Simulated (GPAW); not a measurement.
# Quasiparticle gap of GaS (GaSe-type monolayer) in GPAW, part 2 of 2

Aim: the G0W0 gap of GaS (GaSe-type monolayer) on LDA, step by step.

GPAW 26.7.0; LDA and many-body steps on it, plane waves. Known limits of the many-body steps: not at the basis limit; no spin-orbit coupling.

So far. Step 4 (Bands along the symmetry lines): The gap is 2.486 eV, +0.001 eV from the run before at this level. Step 5 (Empty states on the mesh, 9×9×1 mesh, 281 bands): On this mesh the gap is 2.494 eV.

## (6) Screening and self-energy, 9×9×1 mesh, 126 bands, screening to 48 eV

G0W0 replaces the xc potential by the self-energy, built once from these orbitals. Only a window of levels is corrected, while the sums run over the empty bands that the input names.

This step: G0W0 on LDA, plane waves, PAW.

The input, run.py:

```python
import json
import numpy as np
from gpaw.mpi import world
from gpaw.response.g0w0 import G0W0

gw = G0W0('full.gpw',
    filename='gw',
    kpts=[0, 2, 9],
    bands=(7, 11),
    ecut=48,
    nbands=126,
    truncation='2D',
    integrate_gamma='sphere',
    q0_correction=True,
    frequencies={'type': 'nonlinear', 'domega0': 0.15, 'omega2': 15.0},
    eta=0.1,
    nblocksmax=True)
gw.calculate()
res = {mode: {k: v for k, v in r.items() if k != 'sigma_eskwn'}
       for mode, r in gw.all_results.items()}

if world.rank == 0:
    with open('result.json', 'w') as f:
        json.dump(res, f, default=lambda x: x.tolist())
```

Launch:

```console
$ mpirun -n 8 gpaw python run.py
```

Numbers of over 12 decimals in the logs are rounded to 6 here.

What it wrote:

```text
Using integrator: PointIntegrator
NonLinearFrequencyDescriptor(from 0.000 to 60.475 eV, 152 points)
Nonperiodic BCs:  [False False  True]
Using integrator: PointIntegrator
NonLinearFrequencyDescriptor(from 0.000 to 60.475 eV, 152 points)
Nonperiodic BCs:  [False False  True]
Applying analytical 2D correction to W:
    Evaluating Gamma point contribution to W on a 19x19x1 grid
  ___  _ _ _
 |   || | | |
 | | || | | |
 |__ ||_____|
 |___|

BZ k-points: Symmetries present (total): 12

  [... matrices ...]
81 k-points: 9 x 9 x 1 Monkhorst-Pack grid
12 k-points in the irreducible part of the Brillouin zone
       k-points in crystal coordinates                weights
   0:     0.00000000    0.00000000    0.00000000          1/81
   1:     0.11111111    0.00000000    0.00000000          6/81
   2:     0.22222222   -0.11111111    0.00000000          6/81
   3:     0.22222222    0.00000000    0.00000000          6/81
   4:     0.33333333   -0.11111111    0.00000000         12/81
   5:     0.33333333    0.00000000    0.00000000          6/81
   6:     0.33333333    0.33333333    0.00000000          2/81
   7:     0.44444444   -0.22222222    0.00000000          6/81
   8:     0.44444444   -0.11111111    0.00000000         12/81
   9:     0.44444444    0.00000000    0.00000000          6/81
          ...
  11:     0.44444444    0.44444444    0.00000000          6/81

Distributing spins, k-points and bands (1 x 3 x 4) over 1 process
Number of blocks: 8

Quasi particle states:
k-points (IBZ indices): [0, 2, 9]
Band range: (7, 11)
  [... matrices ...]
Computational parameters:
Plane wave cut-off: 48 eV
Number of bands: 126
Coulomb cutoff: 2D
Broadening: 0.1 eV

fxc modes: GW
Kernel: RPA
Using full-frequency real axis integration
Summing all q:

Calculating screened Coulomb potential
2D Coulomb truncation
NonLinearFrequencyDescriptor(from 0.000 to 60.475 eV, 152 points)
Removing empty qpoint cache files...

Calculating chi0 body with:
    Ground state adapter containing:
    Number of spins: 1
    Number of kpoints: 81
    Number of irreducible kpoints: 12
    Number of completely occupied states: 9
    Number of partially occupied states: 9
    Occupied states memory: 3.337097 M / cpu

    Linear response parametrization:
    q_c: [0.0, 0.0, 0.0]
    Number of frequency points: 152
    Planewave cutoff: 48.0
    Number of bands: 126
    Number of planewaves: 113
    Broadening (eta): 0.1
    comm.size: 8
    kncomm.size: 1
    blockcomm.size: 8

    Memory estimate of potentially large arrays:
        chi0_wGG: 3.701950 M / cpu
Integrating chi0 body.

Symmetries of q_c:
    Direct symmetries (Uq -> q): 12
    Indirect symmetries (TUq -> q): 12
In total 24 allowed symmetries.

  [... matrices ...]
12 groups of equivalent kpoints. 85.185185% reduction.

Integral kind: spectral function
Integrating chi0 head and wings.

Symmetries of q_c:
    Direct symmetries (Uq -> q): 12
    Indirect symmetries (TUq -> q): 12
In total 24 allowed symmetries.

  [... matrices ...]
12 groups of equivalent kpoints. 85.185185% reduction.

Integral kind: spectral function wings

Calculating chi0 body with:
    Ground state adapter containing:
    Number of spins: 1
    Number of kpoints: 81
    Number of irreducible kpoints: 12
    Number of completely occupied states: 9
    Number of partially occupied states: 9
[... the further q-points ...]

Results:
f:      Occupation numbers
eps:     KS-eigenvalues [eV]
vxc:     KS vxc [eV]
exx:     Exact exchange [eV]
sigma:   Self-energies [eV]
dsigma:  Self-energy derivatives
Z:       Renormalization factors
qp:      QP-energies [eV]

k-point 0 (0): (0.000, 0.000, 0.000)                GW
band       f     eps     vxc     exx   sigma  dsigma       Z      qp
                                                                   GW
   7   1.000  -1.994 -16.375 -18.674   1.922  -0.311   0.763  -2.281
   8   1.000  -1.482 -13.927 -16.030   1.527  -0.311   0.763  -1.922
   9   0.000   1.358 -14.815 -10.133  -2.715  -0.262   0.792   2.917
  10   0.000   2.369 -13.956  -8.952  -3.051  -0.261   0.793   3.917

k-point 1 (2): (0.222, -0.111, 0.000)                GW
band       f     eps     vxc     exx   sigma  dsigma       Z      qp
                                                                   GW
   7   1.000  -2.610 -15.753 -18.247   2.043  -0.322   0.757  -2.951
   8   1.000  -1.348 -14.389 -16.448   1.547  -0.299   0.770  -1.743
   9   0.000   2.598 -15.949 -10.820  -2.910  -0.293   0.773   4.314
  10   0.000   2.806 -12.877  -8.043  -3.097  -0.281   0.781   4.163

k-point 2 (9): (0.444, 0.000, 0.000)                GW
band       f     eps     vxc     exx   sigma  dsigma       Z      qp
                                                                   GW
   7   1.000  -3.212 -15.441 -18.196   2.242  -0.333   0.750  -3.597
   8   1.000  -2.452 -13.722 -15.892   1.656  -0.312   0.762  -2.843
   9   0.000   1.146 -12.270  -8.146  -2.766  -0.263   0.792   2.221
  10   0.000   1.507 -14.226  -9.497  -2.717  -0.270   0.788   3.092
```

It took 90 s on 8 MPI ranks of Arm Neoverse V1, shared host; peak memory 2.8 GiB; 12 min of CPU time.

This step gave:

| Quantity | Value |
| --- | --- |
| G0W0 gap on the points computed | 3.964 eV |
| least direct G0W0 gap on the computed points | 4.839 eV |
| Z at the valence top | 0.7700 |
| Z at the conduction bottom | 0.7915 |
| starting gap on the mesh | 2.494 eV |
| k of the valence top | 0.2222, -0.1111, 0 |
| k of the conduction bottom | 0.4444, 0, 0 |

The gap on the mesh goes from 2.49 eV to 3.96 eV, a correction of +1.47 eV.

Limits: finite bands, cutoff and mesh; no spin-orbit coupling. v1 is the top filled band, c1 the lowest empty one. Levels before and after the correction, in eV, zero at the valence-band top of each column:

|  | conduction bottom | valence top |
| --- | --- | --- |
| Kohn-Sham | 2.49 | 0.00 |
| G0W0 | 3.96 | 0.00 |

|  | level | energy (eV) |
| --- | --- | --- |
| Kohn-Sham | (0.222 -0.111 0) v2 | -1.262 |
| Kohn-Sham | (0.222 -0.111 0) v1 | 0.000 |
| Kohn-Sham | (0.222 -0.111 0) c1 | 3.946 |
| Kohn-Sham | (0.222 -0.111 0) c2 | 4.154 |
| Kohn-Sham | (0.444 0 0) v2 | -1.864 |
| Kohn-Sham | (0.444 0 0) v1 | -1.104 |
| Kohn-Sham | (0.444 0 0) c1 | 2.494 |
| Kohn-Sham | (0.444 0 0) c2 | 2.855 |
| G0W0 | (0.222 -0.111 0) v2 | -1.209 |
| G0W0 | (0.222 -0.111 0) v1 | 0.000 |
| G0W0 | (0.222 -0.111 0) c1 | 6.057 |
| G0W0 | (0.222 -0.111 0) c2 | 5.905 |
| G0W0 | (0.444 0 0) v2 | -1.854 |
| G0W0 | (0.444 0 0) v1 | -1.101 |
| G0W0 | (0.444 0 0) c1 | 3.964 |
| G0W0 | (0.444 0 0) c2 | 4.834 |

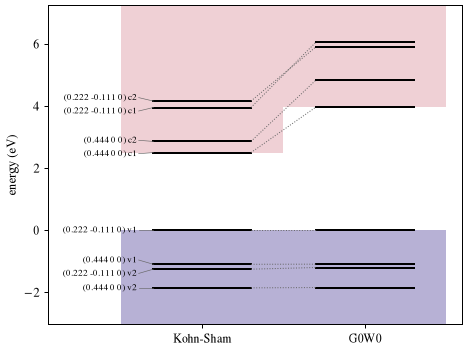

Levels before and after the correction. Shaded: valence and conduction bands.

## (7) Where the time went

Times are wall times on 8 MPI ranks of Arm Neoverse V1, shared host, good to a factor of about two.

| step | time | share | memory (GiB) |
| --- | --- | --- | --- |
| relaxation | 31 s | 14 % | 1.7 |
| ground state | 6.5 s | 3 % | 1.2 |
| bands along the symmetry lines | 7.4 s | 3 % | 1.3 |
| empty states on the mesh | 92 s | 40 % | 8.0 |
| screening and self-energy | 90 s | 40 % | 2.8 |

## (8) What came out

```yaml
lda_gap: 2.48 eV, indirect
g0w0_gap_on_the_mesh: 3.96 eV
gw_settings: 9×9×1 mesh, 126 bands, screening to 48 eV, full frequency, Hilbert transform
known_limits: not at the basis limit; no spin-orbit coupling
```

G0W0 moves the gap on the mesh from 2.49 eV to 3.96 eV (+1.47 eV), with Z of 0.77 and 0.79 at the edges. Only 3 of the mesh's irreducible points were corrected, so a valley elsewhere could overtake. Bands and cutoff are finite, so the gap is not at the basis limit. The miss can reach some tenths of an eV and take either sign; the mesh is an error of its own. These stock PAW sets were not made for GW; the filled d or f shell of Ga lies in the frozen core, which bears on start and correction. In the G0W0 run levels were corrected at 3 k points alone, so a gap called «on the mesh» is the least over those, and an edge elsewhere would be missed. The many-body steps are scalar-relativistic: spin-orbit coupling is not in them.

[Paths, hosts, dates, memory and timing lines, banners, echoed tables and standing remarks are left out of the program output.]

[Logs are printed without paths, hosts, clocks, repeated set-up lines and the standing remarks that a program may print on its own settings, such as how far it seeks lower states.]

[Runs of the session that timed out or met a known fault of the program may be left out.]

[Hosts, paths, dates, database ids (printed as entryN), source tags and the programs' standing remarks are cut or masked in the printed files.]
